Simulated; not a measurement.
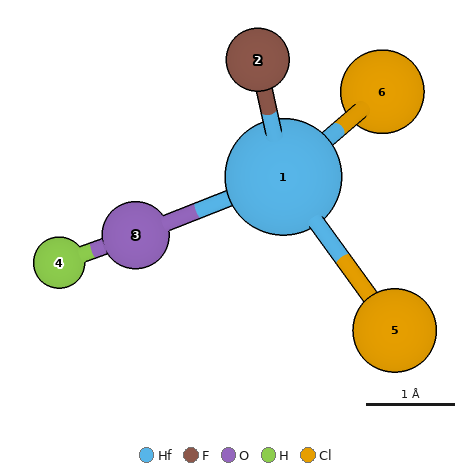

Figure 1. The structure as given in the input (ball-and-stick view, seen at a tilt; atoms are numbered from 1 in the order of the input). Sticks mark near contacts. Bond lengths as drawn: Cl–Hf 2.36 Å, F–Hf 1.91 Å, Hf–O 1.90 Å and H–O 0.97 Å.

**HfHCl₂OF: molecular dynamics (part 1 of 3)**

- system: HfHCl₂OF
- method: RKS PBE/def2-SVP

It belongs to a series of runs on one base structure; here: dynamics from the start. Figures and captions count atoms from 1; the log counts them from 0 in places.

### Input
```yaml
crystal:
  periodic: [false, false, false]
  atoms:
    - { symbol: Hf, position_ang: [-0.078623, -0.105987, -0.01202] }
    - { symbol: F, position_ang: [-0.061629, -0.035688, 1.899536] }
    - { symbol: O, position_ang: [1.70929, -0.339346, -0.62609] }
    - { symbol: H, position_ang: [2.627786, -0.458562, -0.901013] }
    - { symbol: Cl, position_ang: [-0.94844, 1.92524, -0.850189] }
    - { symbol: Cl, position_ang: [-1.401784, -1.937757, -0.703924] }
basis:
  gaussian: { orbitals: def2-SVP }
hamiltonian:
  xc: pbe
md:
  timestep: 0.5
  n_steps: 150
  ensemble: nvt_nose_hoover
  temperature: 2000.0
  initial_velocities: maxwell_boltzmann
  seed: 280808
  nose_hoover: { tau: 100.0, chain_length: 5 }
  temperature_schedule:
    - { n_steps: 37, end_temperature: 2000.0 }
    - { n_steps: 113, end_temperature: 6000.0 }
```

Machine: 1 thread of Arm Neoverse N1, 24 GiB of memory available, shared host.

Launch command:
```bash
dft run input.yaml --threads 1 --pin off --max-ram 2048MiB --backend cpu --events-out ev --progress --plain --runs-dir out
```

### What the program printed
```
Engine: dft, aarch64-unknown-linux-gnu
Functional definition: PBE
  parameter kappa = 0.804
  parameter beta = 0.06672455060314922
  exchange = pbe_x(kappa = kappa, mu = beta*pi^2/3)
  correlation = pbe_c(beta = beta)
1053 factors; their error is unknown
mean field evaluation 1: about -31106.8154 eV, gradient 6.9e1 eV
mean field evaluation 2: about -30986.5989 eV, gradient 2.4e2 eV
mean field evaluation 4: about -31114.7258 eV, gradient 1.2e1 eV
mean field evaluation 8: about -31115.0894 eV, gradient 2.0e-1 eV
mean field evaluation 16: about -31115.0050 eV, gradient 2.7e-4 eV
mean field -31115.00500819 eV, -1143.4553435432 hartree, gradient 3.8e-5 eV, S^2 0.000000; 0 other end points of the search recorded, 0 dependent functions left out
the calculation of the forces begins
reference -31115.00508144 eV, -1143.4553462351 hartree; 32, 32 occupied and 69, 69 virtual orbitals, 1053 factors
md step     0: t =     0.00 fs  T =  2000.0 K (target 2000.0 K)  F+E_penalty+E_count = -31115.00500819 eV  E_kin = 1.034080 eV  conserved = -31113.97092820 eV  (27 SCF iters)
these checks for a lower state are left out or cut short: starts, cluster_reference, orbital_swaps, neighbouring_geometries, increment
1053 factors; their error is unknown
mean field -31114.99716761 eV, -1143.4550554070 hartree, gradient 8.9e-6 eV, S^2 0.000000; 0 other end points of the search recorded, 0 dependent functions left out
the calculation of the forces begins
reference -31114.99724089 eV, -1143.4550581001 hartree; 32, 32 occupied and 69, 69 virtual orbitals, 1053 factors
md step     1: t =     0.50 fs  T =  1985.2 K (target 2000.0 K)  F+E_penalty+E_count = -31114.99716761 eV  E_kin = 1.026419 eV  conserved = -31113.97074891 eV  (31 SCF iters)
[... from here on the SCF iterations and repeated set-up lines of each step are left out, up to the last step ...]
md step     2: t =     1.00 fs  T =  1947.2 K (target 2000.0 K)  F+E_penalty+E_count = -31114.97688873 eV  E_kin = 1.006756 eV  conserved = -31113.97013299 eV  (31 SCF iters)
md step     3: t =     1.50 fs  T =  1903.7 K (target 2000.0 K)  F+E_penalty+E_count = -31114.95369334 eV  E_kin = 0.984263 eV  conserved = -31113.96943228 eV  (31 SCF iters)
md step     4: t =     2.00 fs  T =  1874.0 K (target 2000.0 K)  F+E_penalty+E_count = -31114.93811337 eV  E_kin = 0.968949 eV  conserved = -31113.96917082 eV  (31 SCF iters)
md step     5: t =     2.50 fs  T =  1865.4 K (target 2000.0 K)  F+E_penalty+E_count = -31114.93404671 eV  E_kin = 0.964498 eV  conserved = -31113.96956217 eV  (31 SCF iters)
md step     6: t =     3.00 fs  T =  1867.2 K (target 2000.0 K)  F+E_penalty+E_count = -31114.93569857 eV  E_kin = 0.965439 eV  conserved = -31113.97028369 eV  (31 SCF iters)
md step     7: t =     3.50 fs  T =  1859.5 K (target 2000.0 K)  F+E_penalty+E_count = -31114.93221740 eV  E_kin = 0.961444 eV  conserved = -31113.97081103 eV  (31 SCF iters)
md step     8: t =     4.00 fs  T =  1826.9 K (target 2000.0 K)  F+E_penalty+E_count = -31114.91540559 eV  E_kin = 0.944589 eV  conserved = -31113.97087011 eV  (31 SCF iters)
md step     9: t =     4.50 fs  T =  1767.0 K (target 2000.0 K)  F+E_penalty+E_count = -31114.88404333 eV  E_kin = 0.913586 eV  conserved = -31113.97053153 eV  (31 SCF iters)
md step    10: t =     5.00 fs  T =  1688.8 K (target 2000.0 K)  F+E_penalty+E_count = -31114.84312409 eV  E_kin = 0.873195 eV  conserved = -31113.97002826 eV  (31 SCF iters)
md step    11: t =     5.50 fs  T =  1607.2 K (target 2000.0 K)  F+E_penalty+E_count = -31114.80041681 eV  E_kin = 0.830969 eV  conserved = -31113.96957696 eV  (31 SCF iters)
md step    12: t =     6.00 fs  T =  1535.5 K (target 2000.0 K)  F+E_penalty+E_count = -31114.76304046 eV  E_kin = 0.793894 eV  conserved = -31113.96931292 eV  (31 SCF iters)
md step    13: t =     6.50 fs  T =  1481.8 K (target 2000.0 K)  F+E_penalty+E_count = -31114.73521293 eV  E_kin = 0.766129 eV  conserved = -31113.96929485 eV  (31 SCF iters)
md step    14: t =     7.00 fs  T =  1446.6 K (target 2000.0 K)  F+E_penalty+E_count = -31114.71722779 eV  E_kin = 0.747968 eV  conserved = -31113.96952338 eV  (31 SCF iters)
md step    15: t =     7.50 fs  T =  1423.2 K (target 2000.0 K)  F+E_penalty+E_count = -31114.70544755 eV  E_kin = 0.735833 eV  conserved = -31113.96994054 eV  (31 SCF iters)
md step    16: t =     8.00 fs  T =  1398.9 K (target 2000.0 K)  F+E_penalty+E_count = -31114.69332141 eV  E_kin = 0.723309 eV  conserved = -31113.97041038 eV  (31 SCF iters)
md step    17: t =     8.50 fs  T =  1360.5 K (target 2000.0 K)  F+E_penalty+E_count = -31114.67365151 eV  E_kin = 0.703416 eV  conserved = -31113.97071395 eV  (49 SCF iters)
md step    18: t =     9.00 fs  T =  1299.7 K (target 2000.0 K)  F+E_penalty+E_count = -31114.64205371 eV  E_kin = 0.672004 eV  conserved = -31113.97061652 eV  (31 SCF iters)
md step    19: t =     9.50 fs  T =  1220.5 K (target 2000.0 K)  F+E_penalty+E_count = -31114.60041776 eV  E_kin = 0.631031 eV  conserved = -31113.97004938 eV  (31 SCF iters)
md step    20: t =    10.00 fs  T =  1139.4 K (target 2000.0 K)  F+E_penalty+E_count = -31114.55763040 eV  E_kin = 0.589100 eV  conserved = -31113.96929491 eV  (31 SCF iters)
md step    21: t =    10.50 fs  T =  1077.5 K (target 2000.0 K)  F+E_penalty+E_count = -31114.52512188 eV  E_kin = 0.557110 eV  conserved = -31113.96888449 eV  (31 SCF iters)
md step    22: t =    11.00 fs  T =  1046.1 K (target 2000.0 K)  F+E_penalty+E_count = -31114.50903095 eV  E_kin = 0.540879 eV  conserved = -31113.96913985 eV  (31 SCF iters)
md step    23: t =    11.50 fs  T =  1038.3 K (target 2000.0 K)  F+E_penalty+E_count = -31114.50557157 eV  E_kin = 0.536849 eV  conserved = -31113.96983795 eV  (31 SCF iters)
md step    24: t =    12.00 fs  T =  1034.8 K (target 2000.0 K)  F+E_penalty+E_count = -31114.50421963 eV  E_kin = 0.535025 eV  conserved = -31113.97044892 eV  (31 SCF iters)
md step    25: t =    12.50 fs  T =  1017.8 K (target 2000.0 K)  F+E_penalty+E_count = -31114.49546012 eV  E_kin = 0.526242 eV  conserved = -31113.97062239 eV  (31 SCF iters)
md step    26: t =    13.00 fs  T =   981.4 K (target 2000.0 K)  F+E_penalty+E_count = -31114.47621162 eV  E_kin = 0.507408 eV  conserved = -31113.97036765 eV  (31 SCF iters)
md step    27: t =    13.50 fs  T =   931.9 K (target 2000.0 K)  F+E_penalty+E_count = -31114.45002193 eV  E_kin = 0.481849 eV  conserved = -31113.96990209 eV  (31 SCF iters)
md step    28: t =    14.00 fs  T =   882.7 K (target 2000.0 K)  F+E_penalty+E_count = -31114.42393801 eV  E_kin = 0.456383 eV  conserved = -31113.96945336 eV  (31 SCF iters)
md step    29: t =    14.50 fs  T =   846.8 K (target 2000.0 K)  F+E_penalty+E_count = -31114.40495244 eV  E_kin = 0.437852 eV  conserved = -31113.96917234 eV  (31 SCF iters)
md step    30: t =    15.00 fs  T =   832.9 K (target 2000.0 K)  F+E_penalty+E_count = -31114.39751783 eV  E_kin = 0.430643 eV  conserved = -31113.96912878 eV  (31 SCF iters)
md step    31: t =    15.50 fs  T =   842.2 K (target 2000.0 K)  F+E_penalty+E_count = -31114.40233117 eV  E_kin = 0.435447 eV  conserved = -31113.96933225 eV  (31 SCF iters)
md step    32: t =    16.00 fs  T =   868.6 K (target 2000.0 K)  F+E_penalty+E_count = -31114.41615552 eV  E_kin = 0.449077 eV  conserved = -31113.96973778 eV  (31 SCF iters)
md step    33: t =    16.50 fs  T =   899.9 K (target 2000.0 K)  F+E_penalty+E_count = -31114.43260315 eV  E_kin = 0.465260 eV  conserved = -31113.97023284 eV  (31 SCF iters)
md step    34: t =    17.00 fs  T =   921.7 K (target 2000.0 K)  F+E_penalty+E_count = -31114.44404638 eV  E_kin = 0.476566 eV  conserved = -31113.97062236 eV  (31 SCF iters)
md step    35: t =    17.50 fs  T =   923.5 K (target 2000.0 K)  F+E_penalty+E_count = -31114.44473587 eV  E_kin = 0.477473 eV  conserved = -31113.97067249 eV  (31 SCF iters)
md step    36: t =    18.00 fs  T =   904.7 K (target 2000.0 K)  F+E_penalty+E_count = -31114.43432384 eV  E_kin = 0.467755 eV  conserved = -31113.97025626 eV  (31 SCF iters)
md step    37: t =    18.50 fs  T =   878.0 K (target 2000.0 K)  F+E_penalty+E_count = -31114.41951821 eV  E_kin = 0.453941 eV  conserved = -31113.96954851 eV  (31 SCF iters)
md step    38: t =    19.00 fs  T =   863.4 K (target 2017.7 K)  F+E_penalty+E_count = -31114.41116692 eV  E_kin = 0.446402 eV  conserved = -31113.96902712 eV  (31 SCF iters)
md step    39: t =    19.50 fs  T =   875.3 K (target 2053.1 K)  F+E_penalty+E_count = -31114.41710377 eV  E_kin = 0.452563 eV  conserved = -31113.96910544 eV  (31 SCF iters)
md step    40: t =    20.00 fs  T =   911.6 K (target 2088.5 K)  F+E_penalty+E_count = -31114.43614933 eV  E_kin = 0.471320 eV  conserved = -31113.96971986 eV  (31 SCF iters)
md step    41: t =    20.50 fs  T =   955.2 K (target 2123.9 K)  F+E_penalty+E_count = -31114.45900592 eV  E_kin = 0.493851 eV  conserved = -31113.97039934 eV  (31 SCF iters)
md step    42: t =    21.00 fs  T =   986.4 K (target 2159.3 K)  F+E_penalty+E_count = -31114.47510552 eV  E_kin = 0.510011 eV  conserved = -31113.97072074 eV  (32 SCF iters)
md step    43: t =    21.50 fs  T =   995.0 K (target 2194.7 K)  F+E_penalty+E_count = -31114.47903537 eV  E_kin = 0.514473 eV  conserved = -31113.97059338 eV  (32 SCF iters)
md step    44: t =    22.00 fs  T =   983.5 K (target 2230.1 K)  F+E_penalty+E_count = -31114.47223568 eV  E_kin = 0.508501 eV  conserved = -31113.97018485 eV  (32 SCF iters)
md step    45: t =    22.50 fs  T =   962.9 K (target 2265.5 K)  F+E_penalty+E_count = -31114.46070361 eV  E_kin = 0.497857 eV  conserved = -31113.96972287 eV  (32 SCF iters)
md step    46: t =    23.00 fs  T =   946.6 K (target 2300.9 K)  F+E_penalty+E_count = -31114.45152045 eV  E_kin = 0.489452 eV  conserved = -31113.96937739 eV  (32 SCF iters)
md step    47: t =    23.50 fs  T =   945.0 K (target 2336.3 K)  F+E_penalty+E_count = -31114.45009917 eV  E_kin = 0.488614 eV  conserved = -31113.96923793 eV  (32 SCF iters)
md step    48: t =    24.00 fs  T =   962.3 K (target 2371.7 K)  F+E_penalty+E_count = -31114.45864504 eV  E_kin = 0.497529 eV  conserved = -31113.96933222 eV  (32 SCF iters)
md step    49: t =    24.50 fs  T =   995.5 K (target 2407.1 K)  F+E_penalty+E_count = -31114.47565154 eV  E_kin = 0.514719 eV  conserved = -31113.96963962 eV  (51 SCF iters)
md step    50: t =    25.00 fs  T =  1035.5 K (target 2442.5 K)  F+E_penalty+E_count = -31114.49626191 eV  E_kin = 0.535410 eV  conserved = -31113.97008400 eV  (32 SCF iters)
md step    51: t =    25.50 fs  T =  1069.3 K (target 2477.9 K)  F+E_penalty+E_count = -31114.51358066 eV  E_kin = 0.552857 eV  conserved = -31113.97051633 eV  (32 SCF iters)
md step    52: t =    26.00 fs  T =  1084.6 K (target 2513.3 K)  F+E_penalty+E_count = -31114.52111841 eV  E_kin = 0.560778 eV  conserved = -31113.97072366 eV  (32 SCF iters)
md step    53: t =    26.50 fs  T =  1076.5 K (target 2548.7 K)  F+E_penalty+E_count = -31114.51609696 eV  E_kin = 0.556572 eV  conserved = -31113.97051801 eV  (32 SCF iters)
md step    54: t =    27.00 fs  T =  1051.8 K (target 2584.1 K)  F+E_penalty+E_count = -31114.50213931 eV  E_kin = 0.543834 eV  conserved = -31113.96991440 eV  (32 SCF iters)
md step    55: t =    27.50 fs  T =  1028.4 K (target 2619.5 K)  F+E_penalty+E_count = -31114.48873311 eV  E_kin = 0.531711 eV  conserved = -31113.96925103 eV  (32 SCF iters)
md step    56: t =    28.00 fs  T =  1024.8 K (target 2654.9 K)  F+E_penalty+E_count = -31114.48598906 eV  E_kin = 0.529839 eV  conserved = -31113.96900802 eV  (32 SCF iters)
md step    57: t =    28.50 fs  T =  1047.7 K (target 2690.3 K)  F+E_penalty+E_count = -31114.49757158 eV  E_kin = 0.541706 eV  conserved = -31113.96937542 eV  (32 SCF iters)
md step    58: t =    29.00 fs  T =  1087.1 K (target 2725.7 K)  F+E_penalty+E_count = -31114.51793815 eV  E_kin = 0.562079 eV  conserved = -31113.97005809 eV  (32 SCF iters)
md step    59: t =    29.50 fs  T =  1123.6 K (target 2761.1 K)  F+E_penalty+E_count = -31114.53659222 eV  E_kin = 0.580947 eV  conserved = -31113.97057671 eV  (32 SCF iters)
md step    60: t =    30.00 fs  T =  1141.5 K (target 2796.5 K)  F+E_penalty+E_count = -31114.54519173 eV  E_kin = 0.590221 eV  conserved = -31113.97067103 eV  (32 SCF iters)
md step    61: t =    30.50 fs  T =  1136.9 K (target 2831.9 K)  F+E_penalty+E_count = -31114.54170189 eV  E_kin = 0.587801 eV  conserved = -31113.97039252 eV  (33 SCF iters)
md step    62: t =    31.00 fs  T =  1116.5 K (target 2867.3 K)  F+E_penalty+E_count = -31114.52993924 eV  E_kin = 0.577287 eV  conserved = -31113.96994647 eV  (33 SCF iters)
md step    63: t =    31.50 fs  T =  1093.0 K (target 2902.7 K)  F+E_penalty+E_count = -31114.51657836 eV  E_kin = 0.565147 eV  conserved = -31113.96953083 eV  (32 SCF iters)
md step    64: t =    32.00 fs  T =  1078.6 K (target 2938.1 K)  F+E_penalty+E_count = -31114.50804711 eV  E_kin = 0.557685 eV  conserved = -31113.96927146 eV  (32 SCF iters)
md step    65: t =    32.50 fs  T =  1081.0 K (target 2973.5 K)  F+E_penalty+E_count = -31114.50842833 eV  E_kin = 0.558936 eV  conserved = -31113.96922587 eV  (33 SCF iters)
md step    66: t =    33.00 fs  T =  1101.7 K (target 3008.8 K)  F+E_penalty+E_count = -31114.51844421 eV  E_kin = 0.569628 eV  conserved = -31113.96940202 eV  (32 SCF iters)
md step    67: t =    33.50 fs  T =  1135.4 K (target 3044.2 K)  F+E_penalty+E_count = -31114.53530510 eV  E_kin = 0.587022 eV  conserved = -31113.96976277 eV  (32 SCF iters)
md step    68: t =    34.00 fs  T =  1171.2 K (target 3079.6 K)  F+E_penalty+E_count = -31114.55336318 eV  E_kin = 0.605573 eV  conserved = -31113.97021234 eV  (32 SCF iters)
md step    69: t =    34.50 fs  T =  1196.4 K (target 3115.0 K)  F+E_penalty+E_count = -31114.56574047 eV  E_kin = 0.618568 eV  conserved = -31113.97058174 eV  (32 SCF iters)
md step    70: t =    35.00 fs  T =  1200.7 K (target 3150.4 K)  F+E_penalty+E_count = -31114.56704904 eV  E_kin = 0.620820 eV  conserved = -31113.97065820 eV  (32 SCF iters)
md step    71: t =    35.50 fs  T =  1183.2 K (target 3185.8 K)  F+E_penalty+E_count = -31114.55661769 eV  E_kin = 0.611778 eV  conserved = -31113.97030485 eV  (32 SCF iters)
md step    72: t =    36.00 fs  T =  1155.0 K (target 3221.2 K)  F+E_penalty+E_count = -31114.54033222 eV  E_kin = 0.597195 eV  conserved = -31113.96963934 eV  (32 SCF iters)
md step    73: t =    36.50 fs  T =  1135.4 K (target 3256.6 K)  F+E_penalty+E_count = -31114.52856143 eV  E_kin = 0.587023 eV  conserved = -31113.96907622 eV  (32 SCF iters)
md step    74: t =    37.00 fs  T =  1140.0 K (target 3292.0 K)  F+E_penalty+E_count = -31114.52986910 eV  E_kin = 0.589418 eV  conserved = -31113.96903945 eV  (32 SCF iters)
md step    75: t =    37.50 fs  T =  1170.0 K (target 3327.4 K)  F+E_penalty+E_count = -31114.54481289 eV  E_kin = 0.604932 eV  conserved = -31113.96955753 eV  (32 SCF iters)
md step    76: t =    38.00 fs  T =  1210.9 K (target 3362.8 K)  F+E_penalty+E_count = -31114.56551678 eV  E_kin = 0.626103 eV  conserved = -31113.97023356 eV  (32 SCF iters)
md step    77: t =    38.50 fs  T =  1243.3 K (target 3398.2 K)  F+E_penalty+E_count = -31114.58143876 eV  E_kin = 0.642828 eV  conserved = -31113.97063146 eV  (32 SCF iters)
md step    78: t =    39.00 fs  T =  1254.5 K (target 3433.6 K)  F+E_penalty+E_count = -31114.58594811 eV  E_kin = 0.648617 eV  conserved = -31113.97059658 eV  (33 SCF iters)
md step    79: t =    39.50 fs  T =  1244.1 K (target 3469.0 K)  F+E_penalty+E_count = -31114.57895952 eV  E_kin = 0.643247 eV  conserved = -31113.97024714 eV  (32 SCF iters)
md step    80: t =    40.00 fs  T =  1221.3 K (target 3504.4 K)  F+E_penalty+E_count = -31114.56543344 eV  E_kin = 0.631447 eV  conserved = -31113.96979487 eV  (32 SCF iters)
md step    81: t =    40.50 fs  T =  1198.9 K (target 3539.8 K)  F+E_penalty+E_count = -31114.55219975 eV  E_kin = 0.619865 eV  conserved = -31113.96941652 eV  (51 SCF iters)
md step    82: t =    41.00 fs  T =  1188.1 K (target 3575.2 K)  F+E_penalty+E_count = -31114.54513497 eV  E_kin = 0.614281 eV  conserved = -31113.96921537 eV  (32 SCF iters)
md step    83: t =    41.50 fs  T =  1195.0 K (target 3610.6 K)  F+E_penalty+E_count = -31114.54741043 eV  E_kin = 0.617838 eV  conserved = -31113.96923322 eV  (32 SCF iters)
md step    84: t =    42.00 fs  T =  1219.0 K (target 3646.0 K)  F+E_penalty+E_count = -31114.55873592 eV  E_kin = 0.630269 eV  conserved = -31113.96946855 eV  (32 SCF iters)
md step    85: t =    42.50 fs  T =  1253.1 K (target 3681.4 K)  F+E_penalty+E_count = -31114.57539843 eV  E_kin = 0.647926 eV  conserved = -31113.96987076 eV  (32 SCF iters)
```

Time and hardware: the PBE/def2-SVP dynamics run behind this (6 atoms in its input) needed 17 min (wall time) on one thread of Arm Neoverse N1. The machine was shared with other jobs. The program was a development build.
